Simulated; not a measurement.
# Band gap of Si2MoAs4 (MoSi2N4-type monolayer) from density functionals to GW, part 2 of 2

Aim: the gap of Si2MoAs4 (MoSi2N4-type monolayer) at several levels of theory on one structure, with the time that each takes.

Density functionals, hybrids and G0W0, plane waves, PAW. Known limits of the many-body steps: finite bands, screening cutoff and k mesh; no spin-orbit coupling in G0W0; screening cutoff under 40 eV in some runs; crude mesh.

So far. Step 5 (HSE06 on the 6×6×1 mesh): Over mesh and listed points the gap is 0.847 eV, direct, at k = (0.333, 0.333, 0.000). HSE06 against PBE: 0.847 − 0.593 = +0.254 eV, with the same mesh, files and cutoff, and both edges at the same k points. The program's warnings for this run: metallic iterate. Step 6 (PBE0 on the 6×6×1 mesh): Over mesh and listed points the gap is 1.429 eV, direct, at k = (0.333, 0.333, 0.000).

In doubt: masses and optical values from hybrid runs of this build are listed as unsure (step 8), which bears on the screening that GW takes from such a start.

## (7) G0W0@PBE, 6×6×1 mesh, 580 empty bands, screening to 65 eV, PAW set soft_1 files

G0W0 replaces the xc potential by a self-energy built once from the orbitals of the start. Levels are corrected in the window of bands that the input names, at points of the mesh.

This step: G0W0 on PBE, plane waves, PAW; PAW set soft_1.

Input file input.yaml:

```yaml
crystal:
  lattice:
    - [3.620359107, 0.0, 0.0]
    - [-1.8101795535, 3.1353229575, 0.0]
    - [0.0, 0.0, 43.0]
  atoms:
    - { symbol: Mo, position: [0.0, 0.0, 0.5] }
    - { symbol: As, position: [0.3333333333, 0.6666666667, 0.5347391276] }
    - { symbol: As, position: [0.3333333333, 0.6666666667, 0.4652608724] }
    - { symbol: Si, position: [0.3333333333, 0.6666666667, 0.5894971082] }
    - { symbol: Si, position: [0.3333333333, 0.6666666667, 0.4105028918] }
    - { symbol: As, position: [0.6666666667, 0.3333333333, 0.615340177] }
    - { symbol: As, position: [0.6666666667, 0.3333333333, 0.384659823] }
  periodic: [true, true, false]
kpoints:
  mp_grid: { grid: [6, 6, 1] }
hamiltonian:
  xc: pbe
  pseudopotentials: { kind: paw, paw: { folder: soft_1 } }
scf:
  occupations: { method: fixed }
  convergence: { dr2_threshold: 1.0e-10 }
gw:
  n_empty_bands: 580
  ecut_chi: 65.0
  qp_bands: [v2, c2]
  qp_kpoints: band_edges
  screening: { model: contour_deformation }
```

Run with:

```
dft run input.yaml --threads 4 --pin off --max-ram 17510MiB --backend cpu --events-out ev --progress --plain --runs-dir out
```

Numbers of over 12 decimals in the logs are rounded to 6 here.

The log of the run:

```text
[...]
Crystal: 7 atoms, lattice volume = 488.093 Å³
Basis set: ecut = 420 eV, 9407 PW (Γ)
Bands: 50, of which v1, the nominal top of the filled ones, is band 41 counted from 1 (40 counted from 0)
Symmetry: 12 space group operations
[...]
k-points: 7 of 36 (time reversal used)
[...]
5    43     -3.4055   -14.2583    -4.1111   -18.8554  0.6651    -2.8596    -2.9195  root ?
     6    40     -6.5750   -15.2506     1.7276   -13.2132  0.6859    -6.8986    -6.8848  root
     6    41     -4.8364   -18.6817     0.1618   -18.7711  0.6774    -4.5892    -4.5852  root
     6    42     -4.2431   -15.6855    -2.9763   -19.3420  0.6690    -3.6916    -3.5628  root ?
     6    43     -3.8261   -12.7345    -3.7322   -16.9189  0.6899    -3.3295    -3.3739  root ?
[key lines of the parts left out:]
SCF converged after 12 iterations
Free energy (F): -25652.940958 eV
Fermi energy:    -4.836442 eV
```

Run time: 18 min. Hardware: 4 threads of Arm Neoverse V1, shared host; peak memory 7.8 GiB.

Numbers from this step:

| Item | Value |
| --- | --- |
| bands summed | 621 |
| plane waves in the screening matrix | 615 |
| G0W0 gap over the corrected points | 1.022 eV |
| k of the valence top | 0.3333, 0.3333, 0 |
| k of the conduction bottom | 0.3333, 0.3333, 0 |
| starting gap on the mesh | 0.5934 eV |
| Z at the valence top | 0.6774 |
| Z at the conduction bottom | 0.6690 |
| least direct G0W0 gap over the corrected points | 1.022 eV |

Over 6 of 7 irreducible mesh points the G0W0 gap is 1.022 eV, direct, at k = (0.333, 0.333, 0.000). The PBE gap of this run on the mesh is 0.593 eV. The two states that bound the G0W0 gap lie that far apart at the start, so the correction of the gap is 1.022 − 0.593 = +0.429 eV. The program marks 8 of the 24 corrected levels as in doubt (energies apart, Σc rises), among them the conduction bottom.

## (8) G0W0@HSE06, 6×6×1 mesh, 269 empty bands, screening to 39 eV, PAW set soft_1 files

This step: G0W0 on HSE06, plane waves, PAW; PAW set soft_1.

input.yaml, as its differences from that of step 7:

```diff
@@ -17,3 +17,3 @@
 hamiltonian:
-  xc: pbe
+  xc: hse06
   pseudopotentials: { kind: paw, paw: { folder: soft_1 } }
@@ -21,6 +21,5 @@
   occupations: { method: fixed }
-  convergence: { dr2_threshold: 1.0e-10 }
 gw:
-  n_empty_bands: 580
-  ecut_chi: 65.0
+  n_empty_bands: 269
+  ecut_chi: 39.0
   qp_bands: [v2, c2]
```

The log of the run:

```text
[...]
Crystal: 7 atoms, lattice volume = 488.093 Å³
Basis set: ecut = 420 eV, 9407 PW (Γ)
Bands: 50, of which v1, the nominal top of the filled ones, is band 41 counted from 1 (40 counted from 0)
Symmetry: 12 space group operations
[...]
k-points: 7 of 36 (time reversal used)
[...]
5    42     -3.8198   -14.0031    -3.0866   -17.7154  0.7222    -3.1446    -3.1941  root ?
     5    43     -3.2126   -13.9512    -3.6767   -18.2246  0.7102    -2.5748    -2.6158  root ?
     6    40     -7.1777   -15.2391     1.8050   -13.6308  0.7286    -6.9831    -6.9810  root
     6    41     -5.1429   -18.5511     0.4238   -18.7419  0.7210    -4.5399    -4.5283  root
     6    42     -4.2956   -15.5315    -2.4870   -18.9708  0.7145    -3.5105    -3.3433  root ?
     6    43     -3.6370   -12.4499    -3.3958   -16.4085  0.7317    -3.0406    -3.0742  root
[key lines of the parts left out:]
Free energy (F): -25660.540228 eV
Fermi energy:    -5.142866 eV
```

Elapsed: 13 min, on 4 threads; peak memory 12 GiB.

Numbers from this step:

```
bands summed                                    : 310
plane waves in the screening matrix             : 253
G0W0 gap over the corrected points              : 1.185 eV
k of the valence top                            : 0.3333, 0.3333, 0
k of the conduction bottom                      : 0.3333, 0.3333, 0
starting gap on the mesh                        : 0.8472 eV
Z at the valence top                            : 0.7210
Z at the conduction bottom                      : 0.7145
least direct G0W0 gap over the corrected points : 1.185 eV
```

Over 6 of 7 irreducible mesh points the G0W0 gap is 1.185 eV, direct, at k = (0.333, 0.333, 0.000). The HSE06 gap of this run on the mesh is 0.847 eV. The two states that bound the G0W0 gap lie that far apart at the start, so the correction of the gap is 1.185 − 0.847 = +0.338 eV. G0W0@HSE06 against G0W0@PBE with 310 bands (a further run, in the table below): 1.185 − 0.955 = +0.230 eV, with the same mesh, files and cutoffs, and both edges at the same k points. The program doubts an edge level of G0W0@HSE06 with 310 bands (6×6×1, soft_1 PAW). The program's warnings for this run: metallic iterate. The program marks 4 of the 24 corrected levels as in doubt (Σc rises, energies apart), among them the conduction bottom.

## (9) Gap and time by level

Each gap is the least one over the points named; times are wall times on shared hosts, not benchmarks. A G0W0 time includes the run's own self-consistent start. Runs with listed points see these and the mesh alone, so an edge that moves elsewhere is missed. Rows marked * are further runs, not shown as steps, whose inputs differ from the G0W0 step on the same start in the columns given; solver thresholds can differ too. Rows marked ? have an edge level that the program doubts.

| level | mesh | files, cutoff | bands summed, screening | points | gap (eV) | valence top | conduction bottom | least direct gap (eV) | time |
| --- | --- | --- | --- | --- | --- | --- | --- | --- | --- |
| PBE | 6×6×1 | soft_1 PAW, 420 eV | - | mesh and path | 0.593 | (0.333, 0.333, 0.000) | (0.333, 0.333, 0.000) | 0.593 | 17 s |
| PBE+SOC | 9×9×1 | soft_1 PAW, 420 eV | - | mesh and path | 0.499 | (0.333, 0.333, 0.000) | (0.333, 0.333, 0.000) | 0.499 | 3.1 min |
| r2SCAN | 9×9×1 | soft_1 PAW, 500 eV | - | mesh and listed points | 0.665 | (0.333, 0.333, 0.000) | (0.333, 0.333, 0.000) | 0.665 | 27 s |
| HSE06 | 6×6×1 | soft_1 PAW, 420 eV | - | mesh and listed points | 0.847 | (0.333, 0.333, 0.000) | (0.333, 0.333, 0.000) | 0.847 | 3.2 min |
| PBE0 | 6×6×1 | soft_1 PAW, 420 eV | - | mesh and listed points | 1.429 | (0.333, 0.333, 0.000) | (0.333, 0.333, 0.000) | 1.429 | 3.1 min |
| G0W0@PBE* | 6×6×1 | soft_1 PAW, 420 eV | 136, 19.5 eV | 5 of 7 irreducible mesh points | 0.919 | (0.333, 0.333, 0.000) | (0.333, 0.333, 0.000) | 0.919 | 73 s |
| G0W0@PBE* | 6×6×1 | soft_1 PAW, 420 eV | 310, 39 eV | 6 of 7 irreducible mesh points | 0.955 | (0.333, 0.333, 0.000) | (0.333, 0.333, 0.000) | 0.955 | 3.8 min |
| G0W0@PBE? | 6×6×1 | soft_1 PAW, 420 eV | 621, 65 eV | 6 of 7 irreducible mesh points | 1.022 | (0.333, 0.333, 0.000) | (0.333, 0.333, 0.000) | 1.022 | 18 min |
| G0W0@PBE* | 9×9×1 | soft_1 PAW, 420 eV | 310, 39 eV | 11 of 12 irreducible mesh points | 0.940 | (0.333, 0.333, 0.000) | (0.333, 0.333, 0.000) | 0.940 | 13 min |
| G0W0@PBE*? | 3×3×1 | soft_1 PAW, 420 eV | 310, 39 eV | all 3 irreducible mesh points | 0.528 | (0.333, 0.333, 0.000) | (0.333, 0.333, 0.000) | 0.528 | 54 s |
| G0W0@HSE06? | 6×6×1 | soft_1 PAW, 420 eV | 310, 39 eV | 6 of 7 irreducible mesh points | 1.185 | (0.333, 0.333, 0.000) | (0.333, 0.333, 0.000) | 1.185 | 13 min |

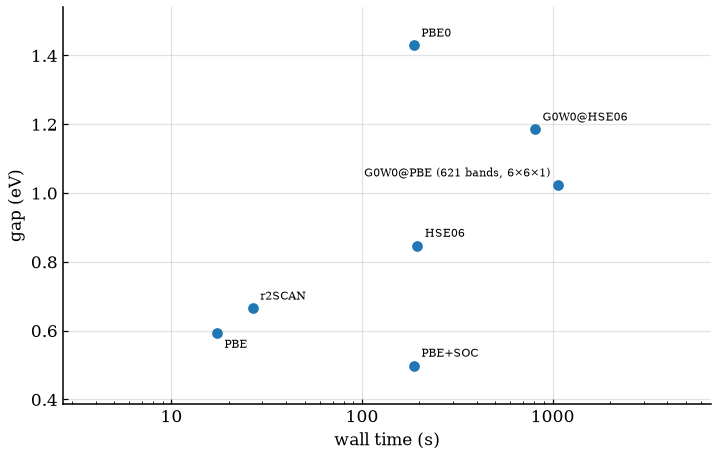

Gap against wall time for the runs shown as steps.

## (10) What came out

| Item | Value |
| --- | --- |
| PBE, over mesh and path | 0.593 eV |
| PBE+SOC, over mesh and path | 0.499 eV |
| r2SCAN, over mesh and listed points | 0.665 eV |
| HSE06, over mesh and listed points | 0.847 eV |
| PBE0, over mesh and listed points | 1.429 eV |
| G0W0@PBE (621 bands, 6×6×1), over 6 of 7 irreducible mesh points | 1.022 eV |
| G0W0@HSE06, over 6 of 7 irreducible mesh points | 1.185 eV |
| known limits | finite bands, screening cutoff and k mesh; no spin-orbit coupling in G0W0; screening cutoff under 40 eV in some runs; crude mesh |

The rows run from 0.499 eV (PBE+SOC) to 1.429 eV (PBE0). They differ in mesh, plane-wave cutoff, bands and screening cutoff of G0W0 and the points over which the gap was sought as well as in level, so only pairs that share these are like for like. HSE06 against PBE: 0.847 − 0.593 = +0.254 eV, with the same mesh, files and cutoff, and both edges at the same k points. PBE0 against HSE06: 1.429 − 0.847 = +0.582 eV, with the same mesh, files and cutoff, and both edges at the same k points. G0W0@HSE06 against G0W0@PBE with 310 bands: 1.185 − 0.955 = +0.230 eV, with the same mesh, files and cutoffs, and both edges at the same k points. The program doubts an edge level of G0W0@HSE06 with 310 bands (6×6×1, soft_1 PAW). G0W0@PBE (621 bands, 6×6×1) moves the gap of its own start on the mesh by 1.022 − 0.593 = +0.429 eV, between the same two levels. Both edges that PBE shows over mesh and path lie at k points where levels were corrected. Levels at other points were not corrected, so a lower G0W0 gap elsewhere in the zone is not ruled out. G0W0@HSE06 moves the gap of its own start on the mesh by 1.185 − 0.847 = +0.338 eV, between the same two levels. Both edges that HSE06 shows over mesh and listed points lie at k points where levels were corrected. Levels at other points were not corrected, so a lower G0W0 gap elsewhere in the zone is not ruled out. What spin-orbit coupling does to the G0W0 levels was not computed, so no sum with the G0W0 gap is formed. For G0W0@PBE: from 136 bands and 19.5 eV to 621 bands and 65 eV the gap moves by 1.022 − 0.919 = +0.103 eV (rung by rung 0.919, 0.955, 1.022 eV); bands and screening cutoff rise together, so their parts are not told apart. An edge row is in doubt in the run with 621 bands, so no limit is drawn and it is not known. The other G0W0 rows are shown at one basis each (310 bands), so their distance from the limit is not known here. With the 9×9×1 mesh in place of the 6×6×1 mesh and all else as in the G0W0@PBE row with 310 bands, the gap differs by 0.940 − 0.955 = −0.015 eV, and that of the start by 0.598 − 0.593 = +0.005 eV. With the 3×3×1 mesh in place of the 6×6×1 mesh and all else as in the G0W0@PBE row with 310 bands, the gap differs by 0.528 − 0.955 = −0.427 eV, and that of the start by 0.542 − 0.593 = −0.051 eV. The program doubts an edge level of G0W0@PBE with 310 bands (3×3×1, soft_1 PAW). For G0W0@PBE (621 bands, 6×6×1): the program marks 8 of the 24 corrected levels as in doubt (energies apart, Σc rises), among them the conduction bottom. For G0W0@HSE06: the program's warnings for this run: metallic iterate. The program marks 4 of the 24 corrected levels as in doubt (Σc rises, energies apart), among them the conduction bottom. The G0W0 runs are scalar-relativistic. G0W0 is shown with one set of atomic data (soft_1 PAW), so the error from the files is not known here. A screening cutoff under 40 eV is crude: G0W0@HSE06 with 310 bands at 39 eV, G0W0@PBE with 136 bands at 19.5 eV and G0W0@PBE with 310 bands at 39 eV. The 3×3×1 mesh is crude for this cell: the images of its supercell lie only 11 Å apart.

[Paths, hosts, dates, memory and timing lines, banners, echoed tables and standing remarks are left out of the program output.]

[Logs are printed without paths, hosts, clocks, repeated set-up lines and the standing remarks that a program may print on its own settings, such as how far it seeks lower states.]

[Runs of the session that timed out or met a known fault of the program may be left out.]

[Cells called generated may have been cut or substituted from an entry of the Crystallography Open Database or the Materials Project.]

[Hosts, paths, dates, database ids (printed as entryN), source tags and the programs' standing remarks are cut or masked in the printed files.]
